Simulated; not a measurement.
# The silicene monolayer between two gates

How does the silicene monolayer take up charge from its gate?

Calculated with an electronic-structure code; plane-wave DFT, PBE-D3(BJ), built-in PAW.

## Step 1: Starting point

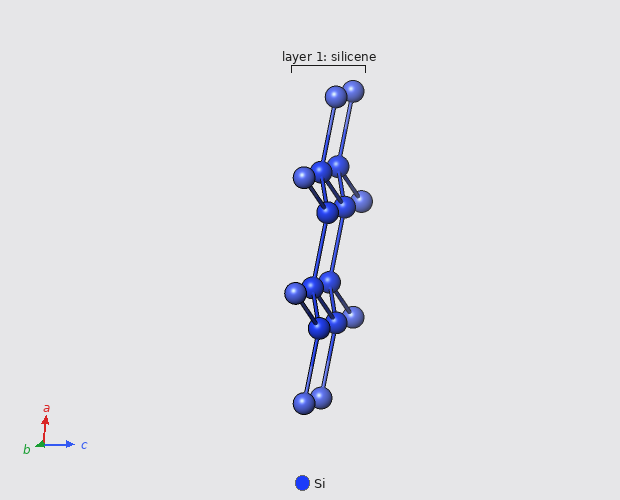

The starting structure, seen from the side, with the c axis across the page (silicon blue). 2×2×1 cells are drawn. Some periodic images of atoms are drawn too.

The cell holds 2 atoms: 2 Si. Cell: a = 3.870 Å, b = 3.870 Å, c = 31.950 Å, α = 90.0°, β = 90.0°, γ = 120.0°. Vacuum lies along c.

## Step 2: Relaxation

The starting cell is a guess, so the in-plane lattice and the atoms are relaxed first, with the slab cut off from its images along the normal.

Input file input.yaml:

```yaml
crystal:
  lattice:
    - [3.87, 0.0, 0.0]
    - [-1.935, 3.3515183126, 0.0]
    - [0.0, 0.0, 31.9500000018]
  atoms:
    - { symbol: Si, position: [0.6666666667, 0.3333333333, 0.4929577465] }
    - { symbol: Si, position: [0.3333333333, 0.6666666667, 0.5070422535] }
  periodic: [true, true, false]
kpoints:
  mp_grid: { grid: [12, 12, 1] }
hamiltonian:
  xc: pbe
  dispersion: d3bj
scf:
  occupations: { method: fermi_dirac, width: 0.05 }
  convergence: { dr2_threshold: 1.0e-09 }
relax:
  f_tol: 0.004
  max_steps: 90
  cell: {}
output:
  write_potential: true
  write_density: true
  volumetric_format: npy
```

Command:

```sh
$ dft run input.yaml --threads 4 --pin off --max-ram 8192MiB --backend cpu --events-out ev --progress --plain --runs-dir out
```

Numbers of over 12 decimals in the logs are rounded to 6 here.

Log:

```text
Warning: relax.cell: scf.convergence.dr2_threshold = 1e-9 eV is looser than the 1.83145990293e-10 eV advised for a relaxation that steers and ends on the stress (1e-10 eV for each atom of the cell: 2, times the square of relax.cell.stress_2d_tol = 0.05 N/m over 10.4 Å (the atoms' height at the walk's start and 5 Å past either face), 4.785e-2 GPa, over a crystal's default 0.05). What an SCF threshold leaves in a stress goes as its square root, and in the free energy as the threshold itself, and one threshold admits the most on a small cell: [figures from the program's tests cut] Set scf.convergence.dr2_threshold to 1.83145990293e-10 eV or tighter. [rest of the remark cut]
Engine: dft, x86_64-unknown-linux-gnu
Pseudopotentials: kind: paw
Pseudopotential: Si, paw, valence charge 4, recommended cutoff 420 eV (normal), Si.paw
Functional definition: PBE
  parameter kappa = 0.804
  parameter beta = 0.066725
  exchange = pbe_x(kappa = kappa, mu = beta*pi^2/3)
  correlation = pbe_c(beta = beta)
Crystal: 2 atoms, lattice volume = 414.404 Å³
Basis set: ecut = 420 eV, 8159 PW (Γ), exchange–correlation on 54×54×432 points (8 copies of the dense FFT grid, shifted against one another)
Bands: 8, of which v1, the nominal top of the filled ones, is band 4 counted from 1 (3 counted from 0)
Symmetry: 12 space group operations
Space group: P-3m1 (ITA 164), of the structure as read, at distance tolerance 7.5e-5 Å
k-points: 19 of 144
Non-local potential: Si, projectors of the file, l = 0: 2, l = 1: 2, l = 2: 2
PAW form: soft (Blöchl's): semilocal exchange-correlation on the pseudo side does not see the compensation charge
PAW one-centre angular grid: Si, 110 points (default); XC on 64 Gauss nodes
Initial density: superposition of atomic densities (neutral atoms: chi_scale 0, normalization atom), corrected by the library's trained network
Initial wavefunctions: pseudopotential atomic-orbital guess
Functional: x = pbe(κ = 0.804, μ = 0.219515), c = pbe(β = 0.066725)
SCF iter   1: F=—  HF=-1270.712346 eV  |F-HF|=—  |Δ(HF+E_count)|=         —  Δρ=5.60e-4  dr2=1.87e-3  ethr=1.77e-3  ⟨swp⟩=11.7  Hψ=2131  notcnv=0
preconditioner: auto → LDOS  [metal: Δε(μ)=0.000 eV  Ē_g=8.391 eV  σ=0.050 eV  W_gap=0.00  n_scr=14 (ndim 8)  ℏωp=5.2 eV  f_vac=0.827  D(μ)=0.28/eV (n_scr^D=2)  β→1.0]
SCF iter   2: F=—  HF=-1270.716993 eV  |F-HF|=—  |Δ(HF+E_count)|=   4.65e-3  Δρ=1.15e-4  dr2=5.91e-5  ethr=2.33e-5  ⟨swp⟩=4.1  Hψ=545  notcnv=0
SCF iter   3: F=—  HF=-1270.716999 eV  |F-HF|=—  |Δ(HF+E_count)|=   6.21e-6  Δρ=1.41e-5  dr2=9.77e-7  ethr=7.39e-7  ⟨swp⟩=2.8  Hψ=265  notcnv=0
SCF iter   4: F=—  HF=-1270.717015 eV  |F-HF|=—  |Δ(HF+E_count)|=   1.60e-5  Δρ=4.74e-6  dr2=1.19e-7  ethr=1.22e-8  ⟨swp⟩=3.3  Hψ=292  notcnv=0
SCF iter   5: F=—  HF=-1270.717015 eV  |F-HF|=—  |Δ(HF+E_count)|=   1.27e-7  Δρ=6.74e-7  dr2=1.59e-9  ethr=1.49e-9  ⟨swp⟩=2.9  Hψ=244  notcnv=0
SCF iter   6: F=-1270.717015 eV  HF=-1270.717015 eV  |F-HF|=1.02e-9  |Δ(HF+E_count)|=   1.97e-8  Δρ=6.92e-8  dr2=2.25e-11  ethr=1.25e-11  ⟨swp⟩=12.2  Hψ=1126  notcnv=0
SCF 1 converged in 6 iterations: F = -1270.717015 eV  dr2 = 2.25e-11
  greatest PAW one-centre occupation: 0.650 electrons in one spin orbital (limit 2), on the Si atom at site 1 (counted from 0), in its partial waves of l = 0
relax step   1: F+E_penalty+E_count = -1270.71701496 eV  Δ(F+E_penalty+E_count) = +0.000e0 eV  max|allowed force component| = 6.422e-4 eV/Å  Δτ_max = 0.0000 Å  P = -0.512 N/m  Ω = 414.404 Å³  fix = [c, alpha, beta]  reactions: c -0.000 N/m  (6 SCF iters, accepted)
Crystal: 2 atoms, lattice volume = 411.780 Å³
Basis set: ecut = 420 eV, 8099 PW (Γ), exchange–correlation on 54×54×432 points (8 copies of the dense FFT grid, shifted against one another)
Initial density: handed on by an earlier stage of this run
Initial wavefunctions: those handed on with the density
iter 1 solved again at ethr=4.16e-6 eV; its pass at ethr=3.10e-3 eV (dr2=3.33e-4 eV) is discarded
SCF iter   1: F=—  HF=-1270.719105 eV  |F-HF|=—  |Δ(HF+E_count)|=         —  Δρ=1.93e-4  dr2=3.53e-4  ethr=4.16e-6  ⟨swp⟩=3.3  Hψ=1733  notcnv=0
preconditioner: auto → LDOS  [insulator: Δε(μ)=0.559 eV  Ē_g=8.430 eV  σ=0.050 eV  W_gap=0.50  n_scr=14 (ndim 8)  ℏωp=5.2 eV  f_vac=0.813  D(μ)=0.28/eV (n_scr^D=2)  ε∞_Penn≈1.4  β→1.0]
SCF iter   2: F=—  HF=-1270.718968 eV  |F-HF|=—  |Δ(HF+E_count)|=   1.36e-4  Δρ=9.64e-5  dr2=7.15e-5  ethr=4.16e-6  ⟨swp⟩=2.1  Hψ=250  notcnv=0
SCF iter   3: F=—  HF=-1270.718944 eV  |F-HF|=—  |Δ(HF+E_count)|=   2.45e-5  Δρ=6.15e-6  dr2=2.25e-7  ethr=8.93e-7  ⟨swp⟩=2.7  Hψ=261  notcnv=0
SCF iter   4: F=—  HF=-1270.718958 eV  |F-HF|=—  |Δ(HF+E_count)|=   1.40e-5  Δρ=8.93e-7  dr2=2.70e-9  ethr=2.81e-9  ⟨swp⟩=3.3  Hψ=299  notcnv=0
SCF iter   5: F=-1270.718958 eV  HF=-1270.718958 eV  |F-HF|=2.40e-9  |Δ(HF+E_count)|=   4.16e-8  Δρ=1.97e-7  dr2=9.74e-11  ethr=1.25e-11  ⟨swp⟩=12.0  Hψ=1069  notcnv=0
SCF 2 converged in 5 iterations: F = -1270.718958 eV  dr2 = 9.74e-11
  greatest PAW one-centre occupation: 0.651 electrons in one spin orbital (limit 2), on the Si atom at site 1 (counted from 0), in its partial waves of l = 0
relax step   2: F+E_penalty+E_count = -1270.71895806 eV  Δ(F+E_penalty+E_count) = -1.943e-3 eV  max|allowed force component| = 4.359e-3 eV/Å  Δτ_max = 0.0051 Å  P = -0.221 N/m  Ω = 411.780 Å³  energy of the carried Pulay correction = +3.812e-5 eV  fix = [c, alpha, beta]  reactions: c -0.000 N/m  (5 SCF iters, accepted)
Crystal: 2 atoms, lattice volume = 409.654 Å³
Basis set: ecut = 420 eV, 7967 PW (Γ), exchange–correlation on 54×54×432 points (8 copies of the dense FFT grid, shifted against one another)
iter 1 solved again at ethr=3.09e-6 eV; its pass at ethr=3.10e-3 eV (dr2=2.48e-4 eV) is discarded
SCF iter   1: F=—  HF=-1270.719573 eV  |F-HF|=—  |Δ(HF+E_count)|=         —  Δρ=1.63e-4  dr2=2.58e-4  ethr=3.09e-6  ⟨swp⟩=3.5  Hψ=1751  notcnv=0
preconditioner: auto → LDOS  [insulator: Δε(μ)=0.561 eV  Ē_g=8.439 eV  σ=0.050 eV  W_gap=0.50  n_scr=14 (ndim 8)  ℏωp=5.2 eV  f_vac=0.813  D(μ)=0.28/eV (n_scr^D=2)  ε∞_Penn≈1.4  β→1.0]
SCF iter   2: F=—  HF=-1270.719473 eV  |F-HF|=—  |Δ(HF+E_count)|=   9.99e-5  Δρ=8.22e-5  dr2=5.19e-5  ethr=3.09e-6  ⟨swp⟩=2.2  Hψ=248  notcnv=0
SCF iter   3: F=—  HF=-1270.719459 eV  |F-HF|=—  |Δ(HF+E_count)|=   1.44e-5  Δρ=5.82e-6  dr2=1.86e-7  ethr=6.49e-7  ⟨swp⟩=2.7  Hψ=263  notcnv=0
SCF iter   4: F=—  HF=-1270.719474 eV  |F-HF|=—  |Δ(HF+E_count)|=   1.55e-5  Δρ=8.09e-7  dr2=1.36e-9  ethr=2.32e-9  ⟨swp⟩=3.3  Hψ=298  notcnv=0
SCF iter   5: F=-1270.719474 eV  HF=-1270.719474 eV  |F-HF|=2.38e-9  |Δ(HF+E_count)|=   3.43e-8  Δρ=2.06e-7  dr2=1.25e-10  ethr=1.25e-11  ⟨swp⟩=11.3  Hψ=986  notcnv=0
SCF 3 converged in 5 iterations: F = -1270.719474 eV  dr2 = 1.25e-10
  greatest PAW one-centre occupation: 0.652 electrons in one spin orbital (limit 2), on the Si atom at site 1 (counted from 0), in its partial waves of l = 0
relax step   3: F+E_penalty+E_count = -1270.71947416 eV  Δ(F+E_penalty+E_count) = -5.161e-4 eV  max|allowed force component| = 1.566e-3 eV/Å  Δτ_max = 0.0058 Å  P = +0.004 N/m  Ω = 409.654 Å³  energy of the carried Pulay correction = +6.918e-5 eV  fix = [c, alpha, beta]  reactions: c +0.000 N/m  (5 SCF iters, accepted)
Initial wavefunctions: pseudopotential atomic-orbital guess (no wavefunctions were taken with the density)
iter 1 solved again at ethr=5.76e-7 eV; its pass at ethr=3.10e-3 eV (dr2=4.61e-5 eV) is discarded
SCF iter   1: F=—  HF=-1270.719400 eV  |F-HF|=—  |Δ(HF+E_count)|=         —  Δρ=2.54e-6  dr2=2.84e-9  ethr=5.76e-7  ⟨swp⟩=4.7  Hψ=2750  notcnv=0
eigensolver tolerance schedule: the retry pair's looser diagonalisation over-reported the residual by 16236.94 of it (diagonalisation noise at an unbounded share of the residual, at the tolerance the schedule requests for it); recorded, not acted on — ethr = c·dr2/N_el stays at c = 1.0e-1
preconditioner: auto → LDOS  [insulator: Δε(μ)=0.561 eV  Ē_g=8.431 eV  σ=0.050 eV  W_gap=0.50  n_scr=14 (ndim 8)  ℏωp=5.2 eV  f_vac=0.814  D(μ)=0.28/eV (n_scr^D=2)  ε∞_Penn≈1.4  β→1.0]
SCF iter   2: F=—  HF=-1270.719411 eV  |F-HF|=—  |Δ(HF+E_count)|=   1.11e-5  Δρ=5.77e-7  dr2=9.94e-10  ethr=1.25e-11  ⟨swp⟩=15.5  Hψ=1743  notcnv=0
SCF iter   3: F=-1270.719411 eV  HF=-1270.719411 eV  |F-HF|=2.08e-10  |Δ(HF+E_count)|=  6.96e-10  Δρ=1.76e-7  dr2=4.63e-11  ethr=1.24e-11  ⟨swp⟩=7.8  Hψ=911  notcnv=0
SCF 4 converged in 3 iterations: F = -1270.719411 eV  dr2 = 4.63e-11
relax step   4: F+E_penalty+E_count = -1270.71941117 eV  Δ(F+E_penalty+E_count) = +6.299e-5 eV  max|allowed force component| = 1.588e-3 eV/Å  Δτ_max = 0.0000 Å  P = +0.003 N/m  Ω = 409.654 Å³  fix = [c, alpha, beta]  reactions: c +0.000 N/m  stress off target by 2.93e-3 N/m on what of the cell is left free  SCF on the basis re-selected at this cell (its energy is not comparable with the rows above)  (3 SCF iters)
basis re-selected at this cell: Δ(F+E_penalty+E_count) = +6.299e-5 eV, ΔP = -0.001 N/m vs the last step (what re-selecting the basis moved, of the pressure what is left beyond the Pulay correction that the steps carried, after the strain that the cell walked since its last selection, with what the two solves' SCF thresholds leave and, on support functions, any second-order correction that the steps lacked; it is no m [...]
SCF converged after 3 iterations
Free energy (F): -1270.719411 eV
Harris-Foulkes:  -1270.719411 eV  (|F-HF|=2.08e-10)
Internal energy: -1270.717481 eV  (E = F + TS)
E sigma→0 (E₀):  -1270.718446 eV
Entropy (-TS):   -0.001930 eV (-0.965 meV/atom)
Fermi energy:    -4.590182 eV
--- Per-component energies (eV) ---
  E_band       = -76.179908
  E_kinetic    = 77.955566
  E_local      = -3320.289284  (includes V_loc(G=0)·N_el)
  E_nonlocal   = 52.457738
  E_hartree    = 1604.715832
  E_xc         = -108.629152
  E_vxc        = -91.002404  (∫ρ·V_xc dr)
  E_paw        = -1025.356004  (= ΣΔE_a)
  E_vpaw       = -4.733186  (= ΣTr[D̂ρ^β])
  E_aug_tail   = 0.000013  (compensation charges beyond the density's cutoff)
  E_ewald      = 1448.808892
  E_disp       = -0.381082  (pairwise vdW)
  E_smearing   = -0.001930  (= −TS)
  E_closure    = -0.000000  (closes the sum)
  Σ components = -1270.719411   (vs F -1270.719411, Δ=0.00e0)
--- Forces (eV/Å), atoms counted from 1 ---
  atom   1  Si    -0.00000000     0.00000000    -0.00158773
  atom   2  Si     0.00000000    -0.00000000     0.00158773
  max |Σ_I F_I| component: 9.25e-18 eV/Å
--- 2D stress c σ (N/m, compression-positive) ---
        0.002930       0.000000      -0.000000
       -0.000000       0.002930      -0.000000
       -0.000000      -0.000000       0.000000
  P = ½ c Tr σ = 0.0029 N/m
--- Band table (eV; the first three rows and the last of 19) ---
  k-point 0: bands = ["-15.7036", "-7.7922", "-5.7868", "-5.7868", "-2.5516", "-2.0661", "-1.5564", "-1.5564"]
  k-point 1: bands = ["-15.6217", "-7.7345", "-6.3937", "-5.9336", "-2.1779", "-2.0101", "-1.4542", "-1.2525"]
  k-point 2: bands = ["-15.3776", "-7.8719", "-7.2439", "-6.2699", "-2.4059", "-1.8816", "-0.4514", "-0.3563"]
  k-point 18: bands = ["-12.4104", "-12.4104", "-9.0625", "-4.5902", "-4.5902", "-0.5997", "1.1305", "1.6197"]
  the weakly bound empty levels are not read free of the cell's end (no_gap_told)
--- Relaxed structure (3 steps of the walk, 3 accepted, 1 SCFs on fresh bases) ---
  F+E_penalty+E_count = -1270.71941117 eV   max|allowed force component| = 1.588e-3 eV/Å   (the final SCF, on the basis selected at the relaxed cell)
  cell:  # Å, volume = 409.6536 Å³
    - [3.847757, 0, 0]
    - [-1.923879, 3.332255, 0]
    - [0, 0, 31.9500000018]
  atoms:
    - { symbol: Si, position: [0.666667, 0.333333, 0.492615] }
    - { symbol: Si, position: [0.333333, 0.666667, 0.507385] }
```

Elapsed: 5.1 s, on 4 threads of Intel Xeon Platinum 8488C (Sapphire Rapids), shared host; peak memory 0.68 GiB.

Step by step:

```csv
step,energy less that of the first step (eV),largest force component (eV/Å),volume (Å³)
1,0.0000,0.0006,414.40
2,-0.0019,0.0044,411.78
3,-0.0025,0.0016,409.65
4*,-0.0024,0.0016,409.65
```

Relaxation steps marked * repeat the geometry before them on a plane-wave basis chosen anew for their cell, so energy and pressure can jump there.

The run keeps the 12 symmetry operations that it works with, so distortions that break them were not tested.

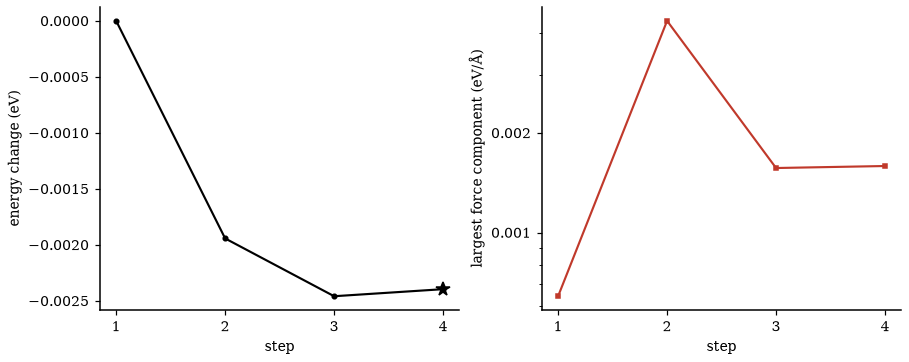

Energy and largest force along the relaxation. Stars mark steps on a basis chosen anew.

```csv
cell as run,before,after,change
a (Å),3.870,3.848,-0.6 %
b (Å),3.870,3.848,-0.6 %
```

The atoms that moved most (Å, along periodic axes as changes of fractional coordinates times the final cell, across vacuum about the mean position):

```csv
atom,dx,dy,dz,length
Si1,0.000,0.000,-0.011,0.011
Si2,0.000,0.000,0.011,0.011
```

The relaxed structure:

```
Si
1.0
     3.84776    0.00000    0.00000
    -1.92388    3.33226    0.00000
     0.00000    0.00000   31.95000
Si
2
Direct
  0.66667 0.33333 0.49261
  0.33333 0.66667 0.50739
```

Numbers from this step:

| Item | Value |
| --- | --- |
| energy at zero smearing | -1270.7184 eV |

The lattice constant a goes from 3.870 to 3.848 Å.

(Part 1 of 3 ends here.)

[Logs are printed without paths, hosts, clocks, repeated set-up lines and the standing remarks that a program may print on its own settings, such as how far it seeks lower states.]

[Hosts, paths, dates, database ids (printed as entryN), source tags and the programs' standing remarks are cut or masked in the printed files.]

[Maps of the electrostatic potential energy from the program leave out the sawtooth potential of an applied field or a dipole correction, so their vacuum need not be flat; planar profiles and work functions include it.]
